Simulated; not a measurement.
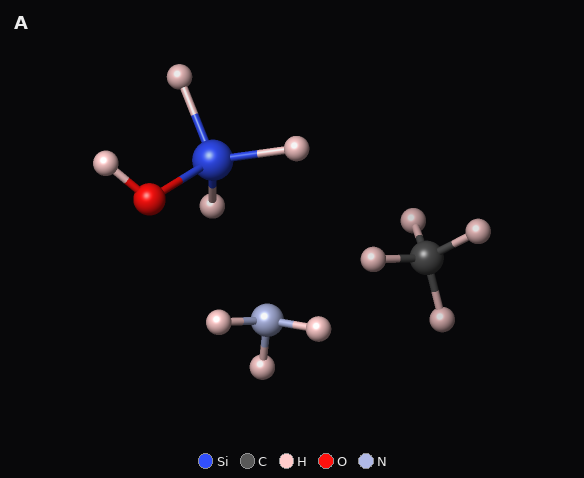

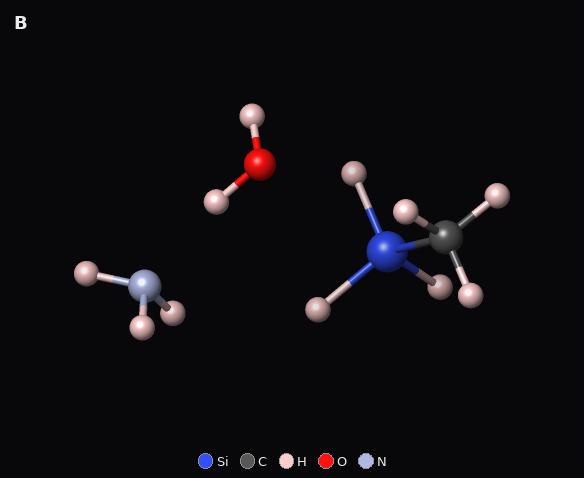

2 stationary structures of one formula. Geometries: PBE0-D4/def2-TZVP. Electronic energies: CCSD(T)/CBS (MP2 limit from def2-TZVPP and def2-QZVPP plus CCSD(T) − MP2), without zero-point energy. Each is one conformer, not always the lowest.

> Which is lowest in energy, and by how much?

A is lowest (a minimum); B lies 66.1 kJ/mol above it (a minimum).
